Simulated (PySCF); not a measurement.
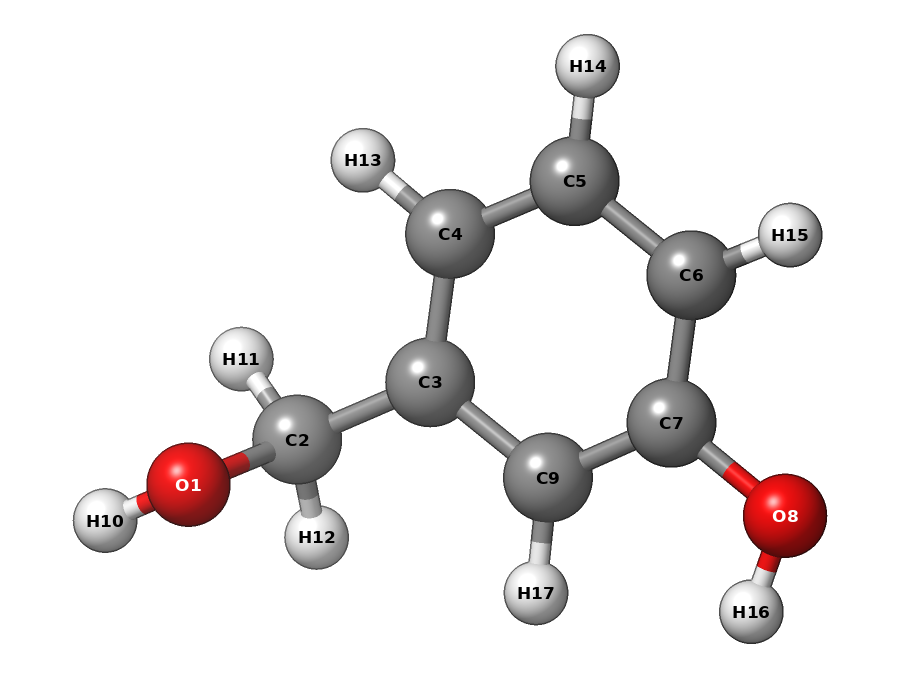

State: charge −1, doublet. The geometry was computed by an optimisation with GFN2-xTB. No frequency run is at hand to confirm it as a minimum. Method: UKS B3LYP, pcH-1 on C H O, non-relativistic (PySCF 2.14.0). Fermi-contact and spin-dipolar terms alone, no spin-orbit part.

### Which nucleus has the largest dipolar (anisotropic) hyperfine coupling?

13C at C3: principal values −29.2, −27.9, 57.2 MHz.

List the isotropic and dipolar parts for the nuclei with the largest dipolar parts, one of each equivalent set.

```json
{"atom": "C3", "isotope": "13C", "a_iso (MHz)": "22.8", "dipolar part (MHz)": "−29.2, −27.9, 57.2"}
{"atom": "C6", "isotope": "13C", "a_iso (MHz)": "26.3", "dipolar part (MHz)": "−28.5, −27.3, 55.8"}
{"atom": "C9", "isotope": "13C", "a_iso (MHz)": "9.9", "dipolar part (MHz)": "−19.1, −18.3, 37.4"}
{"atom": "C5", "isotope": "13C", "a_iso (MHz)": "−0.6", "dipolar part (MHz)": "−9.8, −9.2, 19.0"}
{"atom": "H15", "isotope": "1H", "a_iso (MHz)": "−23.4", "dipolar part (MHz)": "−14.8, 1.1, 13.8"}
{"atom": "O1", "isotope": "17O", "a_iso (MHz)": "−143.4", "dipolar part (MHz)": "−10.9, 4.4, 6.6"}
{"atom": "H17", "isotope": "1H", "a_iso (MHz)": "−15.1", "dipolar part (MHz)": "−9.1, −1.1, 10.2"}
{"atom": "C7", "isotope": "13C", "a_iso (MHz)": "−23.9", "dipolar part (MHz)": "−9.0, 3.5, 5.4"}
```

Cost: the PySCF run behind this (17 atoms in its input) took 2.9 min of wall time on one thread (processor not recorded).
